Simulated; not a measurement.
## Electronic structure of F2GeH4Si in real space

The calculation's input:

```
crystal:
  periodic: [false, false, false]
  atoms:
    - {symbol: Ge, position_ang: [-0.842577, -0.110299, 0.749250]}
    - {symbol: Si, position_ang: [0.639210, 0.563721, -1.065094]}
    - {symbol: H, position_ang: [0.721919, -0.769125, 0.045162]}
    - {symbol: F, position_ang: [2.110842, 1.077263, -0.691700]}
    - {symbol: F, position_ang: [0.843555, -0.366301, -2.354903]}
    - {symbol: H, position_ang: [-1.086084, -1.575786, 1.173172]}
    - {symbol: H, position_ang: [-2.214654, 0.448972, 0.308603]}
    - {symbol: H, position_ang: [-0.172211, 0.731555, 1.835410]}
basis:
  gaussian: {orbitals: def2-TZVPP}
hamiltonian: {xc: pbe0, dispersion: d4}
output: {orbitals: {seedname: orbitals}}
```

Command:

```sh
dft run in.yaml --threads 4 --pin off --events-out ev --progress --plain --max-ram 9574MiB
```

A transition-state structure; geometry: PBE0-D4/def2-TZVP.

All numbers below come from an electronic-structure code, RKS PBE0-D4/def2-TZVPP.

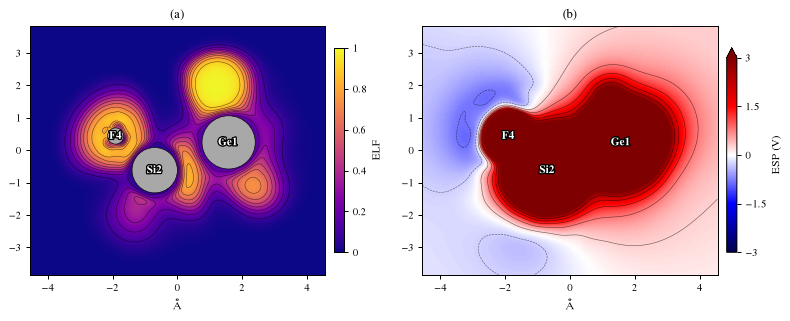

Figure 1. (a) electron localisation function; (b) electrostatic potential on the plane of atoms Ge1, Si2 and F4. Grey discs cover the atomic cores in the ELF map.

Q: What do the fields say about this system?

A:
- The plane passes through Ge, Si and F nuclei.
- Si–F (1.60 Å): the ELF peaks at about 0.85 in the valence shell of F, 0.6 Å from its nucleus, and is about 0.50 at the midpoint.
- Si–Ge (2.44 Å): the ELF peaks at about 0.75 between the atoms: a covalent bond.
- The ELF also peaks beside F4, away from the bonds: lone-pair regions.
- In this plane, outside the dense part of the molecule, the potential is most negative (−0.9 V) near F4.

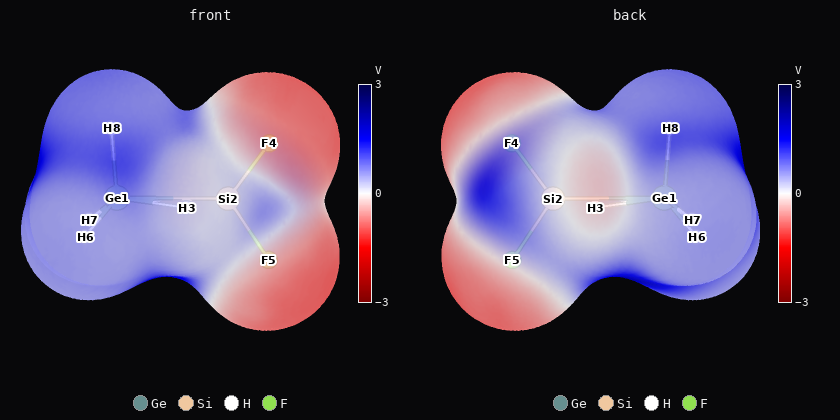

Figure 2. The molecular electrostatic potential painted on the density surface at 0.002 e/bohr³, seen from the front and from behind; the colour scale runs from red (negative) to blue (positive).

Q: Where is the surface potential most negative and most positive?

A: The most negative region (about −0.9 V) lies over F4 and F5, the most positive (about +2.0 V) over Ge1.

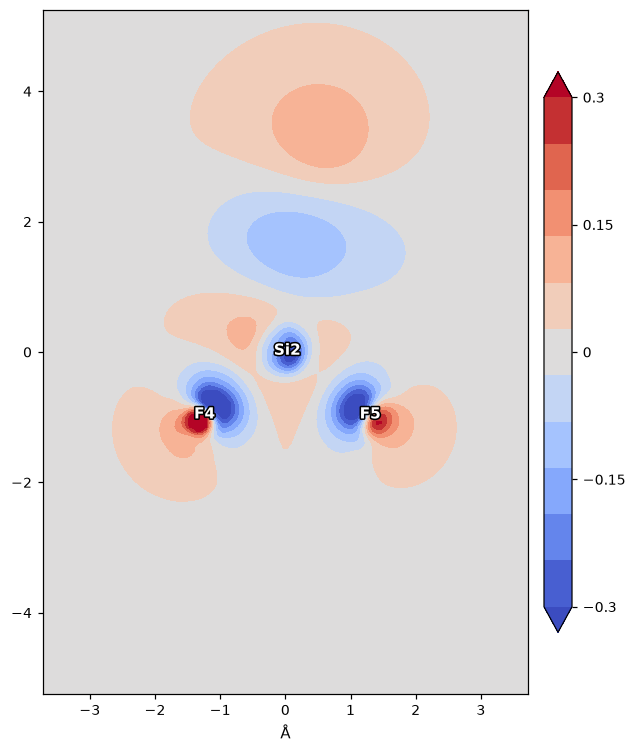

Figure 3. One frontier orbital on the plane of atoms F4, Si2 and F5 (values in Å⁻³ᐟ²; the overall sign is arbitrary).

Q: Which orbital is it: HOMO or LUMO?

A: The LUMO, at −2.25 eV. It lies mainly on Si2 (about 35 %), Ge1 (about 35 %), H3 (about 10 %) and H7 (about 5 %).

Cost: the PBE0-D4/def2-TZVPP run behind this (8 atoms in its input) needed 2.4 s of wall time on 4 threads of Arm Neoverse V2. The host was shared, so the time is rough. The program was a development build.
